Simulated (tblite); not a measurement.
**CH6BClSi (SMILES [SiH3]BCCl): IPEA1-xTB**

Aim: the vertical singlet–triplet gap of CH6BClSi at IPEA1-xTB, from 2 runs. 

Program for the calculation: tblite 0.8.0.

35 further runs of the same task are left out: 35 set aside as unsound or not needed.

## Step 1: The structure to begin with

The species is CH6BClSi (10 atoms), meant as a singlet with charge 0. As SMILES, `[SiH3]BCCl`. The coordinates come from a GFN2-xTB relaxation. This is one conformer, not always the lowest.

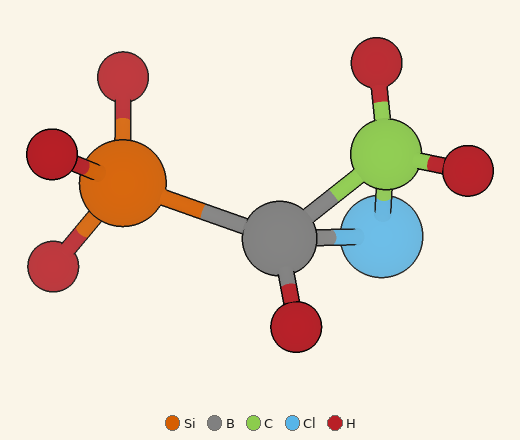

Viewed from a chosen angle; silicon orange, boron grey, carbon green, chlorine blue, hydrogen red.

## Step 2: Energy and forces at IPEA1-xTB

The input, start.xyz:

```xyz
10
start geometry
Si    -1.173300     0.757830    -0.591390
B     -0.153580    -0.623660     0.369080
C      1.355340    -0.382210     0.733470
Cl     1.328060    -1.341520    -0.783190
H     -2.053420     0.226140    -1.644220
H     -2.044940     1.566060     0.273660
H     -0.312200     1.730470    -1.290780
H     -0.673010    -1.543370     0.890600
H      1.856570     0.560410     0.541420
H      1.870480    -0.950140     1.501350
```

The input, script.py:

```python
import json
import numpy as np
from tblite.interface import Calculator
from tblite.interface import symbols_to_numbers

symbols = list(map(str, np.loadtxt("start.xyz", skiprows=2, usecols=0, dtype=str, ndmin=1)))
numbers = np.array(symbols_to_numbers(symbols))
positions = np.loadtxt("start.xyz", skiprows=2, usecols=(1, 2, 3), ndmin=2) / 0.5291772

tb = Calculator("IPEA1-xTB", numbers, positions, charge=0, uhf=0)
tb.set("verbosity", 0)
tb.set("accuracy", 0.1)
tb.add("spin-polarization", 1.0)
sp = tb.singlepoint()

print(f"total energy: {sp.get('energy'):.8f} Eh")
eps = np.atleast_2d(sp.get("orbital-energies")) * 27.211386
occ = np.atleast_2d(sp.get("orbital-occupations"))
filled = occ.sum(axis=0) if eps.shape[0] == 1 else occ[0]
homo = np.nonzero(filled > 0.5)[0].max()
print("  MO   occupation   energy/eV")
for i in range(max(0, homo - 4), min(eps.shape[1], homo + 5)):
    print(f"{i + 1:4d} {filled[i]:10.4f} {eps[0, i]:12.4f}")
mu = sp.get("dipole") * 2.541746
print(f"dipole: {np.linalg.norm(mu):.4f} D, components " + " ".join(f"{c:.4f}" for c in mu))
q = sp.get("charges")
g = sp.get("gradient")
print("atom     charge      dE/dx        dE/dy        dE/dz   (Eh/bohr)")
for i, s in enumerate(symbols):
    print(f"{s:<2}{i + 1:<3} {q[i]:9.4f} {g[i, 0]:12.7f} {g[i, 1]:12.7f} {g[i, 2]:12.7f}")
print(f"gradient norm {np.linalg.norm(g):.6f} Eh/bohr")
out = {k: np.asarray(sp.get(k)).tolist() for k in ("energy", "gradient", "charges", "dipole", "orbital-energies", "orbital-occupations")}
out.update(symbols=symbols, positions=(positions * 0.529177210903).tolist())
json.dump(out, open("results.json", "w"))
```

On the command line:

```bash
$ python script.py
```

What it wrote:

```text
total energy: -13.62760079 Eh
  MO   occupation   energy/eV
   8     1.0000     -14.0303
   9     1.0000     -13.8616
  10     1.0000     -13.1572
  11     1.0000     -13.0654
  12     1.0000     -12.2532
  13     0.0000      -7.2223
  14     0.0000      -6.9904
  15     0.0000      -5.8140
  16     0.0000      -5.3564
dipole: 3.6189 D, components 3.1936 -0.6432 1.5758
atom     charge      dE/dx        dE/dy        dE/dz   (Eh/bohr)
Si1      0.0863    0.0092927   -0.0178645    0.0172474
B 2     -0.1327    0.0002002    0.0028585    0.0058562
C 3      0.0114   -0.0093552   -0.0070168   -0.0166046
Cl4      0.0742    0.0064642   -0.0011180    0.0031315
H 5     -0.0508   -0.0059777   -0.0057431   -0.0086034
H 6     -0.0482   -0.0067878    0.0068711    0.0076287
H 7     -0.0574    0.0081643    0.0078310   -0.0060846
H 8     -0.0167    0.0010457    0.0112726   -0.0072539
H 9      0.0686   -0.0017208    0.0021534    0.0020668
H 10     0.0652   -0.0013256    0.0007558    0.0026160
gradient norm 0.043265 Eh/bohr
```

Run time: 0.42 s. Hardware: 1 thread of Intel Xeon at 2.50GHz (Skylake/Cascade Lake), shared host.

## Step 3: The triplet

The input, calc.py:

```python
# IPEA1-xTB energy and gradient with ASE
import json
import numpy as np
from ase import Atom, Atoms
from tblite.ase import TBLite
from ase.units import kcal, mol as mol_
from ase.units import Debye

atoms = Atoms([
    Atom("Si", (-1.173300, 0.757830, -0.591390)),
    Atom("B", (-0.153580, -0.623660, 0.369080)),
    Atom("C", (1.355340, -0.382210, 0.733470)),
    Atom("Cl", (1.328060, -1.341520, -0.783190)),
    Atom("H", (-2.053420, 0.226140, -1.644220)),
    Atom("H", (-2.044940, 1.566060, 0.273660)),
    Atom("H", (-0.312200, 1.730470, -1.290780)),
    Atom("H", (-0.673010, -1.543370, 0.890600)),
    Atom("H", (1.856570, 0.560410, 0.541420)),
    Atom("H", (1.870480, -0.950140, 1.501350)),
])
start = atoms.get_positions()

atoms.calc = TBLite(
    method="IPEA1-xTB",
    multiplicity=3,
    accuracy=0.1,
    spin_polarization=1.0,
    verbosity=0,
)
print(f"Energy: {atoms.get_potential_energy() / (kcal / mol_):.6f} kcal/mol")
print(f"Dipole: {np.linalg.norm(atoms.get_dipole_moment()) / Debye:.4f} D")
for a, q in zip(atoms, atoms.get_charges()):
    print(f"{a.symbol}{a.index + 1} {q:+.4f}")
print("Forces (eV/angstrom):")
for a, F in zip(atoms, atoms.get_forces()):
    print(f"{a.symbol:<2} {F[0]:11.6f} {F[1]:11.6f} {F[2]:11.6f}")
json.dump(dict(energy=atoms.get_potential_energy(), forces=atoms.get_forces().tolist(), dipole=atoms.get_dipole_moment().tolist(), charges=atoms.get_charges().tolist(),
               symbols=atoms.get_chemical_symbols(), start=start.tolist(), final=atoms.positions.tolist()), open("results.json", "w"))
```

On the command line:

```bash
$ python calc.py
```

What it wrote:

```text
Energy: -8437.175181 kcal/mol
Dipole: 1.8197 D
Si1 +0.1390
B2 -0.1479
C3 -0.0002
Cl4 -0.0014
H5 -0.0336
H6 -0.0474
H7 -0.0392
H8 +0.0102
H9 +0.0578
H10 +0.0628
Forces (eV/angstrom):
Si   -0.916546    1.349685    0.309912
B    -1.061799   -0.321434    0.483934
C     0.991130    0.565092   -0.447290
Cl    1.898774   -0.867309   -0.978567
H     0.339176   -0.155323    0.514672
H    -0.114689    0.164520   -0.585458
H    -0.138366   -0.646901    0.493120
H    -0.909939   -0.113085    0.048881
H     0.133294   -0.113467    0.076989
H    -0.221036    0.138222    0.083807
```

Wall time 0.43 s (1 thread of Intel Xeon at 2.50GHz (Skylake/Cascade Lake), shared host).

## Step 4: Summary of results

Level: IPEA1-xTB.

| quantity | value |
| --- | --- |
| singlet: total energy | -13.62760 Eh |
| singlet: dipole moment | 3.62 D |
| singlet: HOMO energy | -12.25 eV |
| singlet: LUMO energy | -7.22 eV |
| singlet: HOMO–LUMO gap | 5.03 eV |
| singlet: largest force on an atom | 1.363 eV/Å |
| triplet: total energy | -13.44549 Eh |
| triplet: dipole moment | 1.82 D |
| triplet: largest force on an atom | 2.305 eV/Å |
| vertical energy of the triplet above the singlet | 4.955 eV |

In words: At this shape the triplet lies 4.96 eV (478 kJ/mol) above the singlet. The largest force (singlet) is 1.36 eV/Å: the shape isn't a stationary point for this species at this level. Mulliken charges (singlet) run from -0.13 on B2 to +0.09 on Si1. Mulliken charges (triplet) run from -0.15 on B2 to +0.14 on Si1.
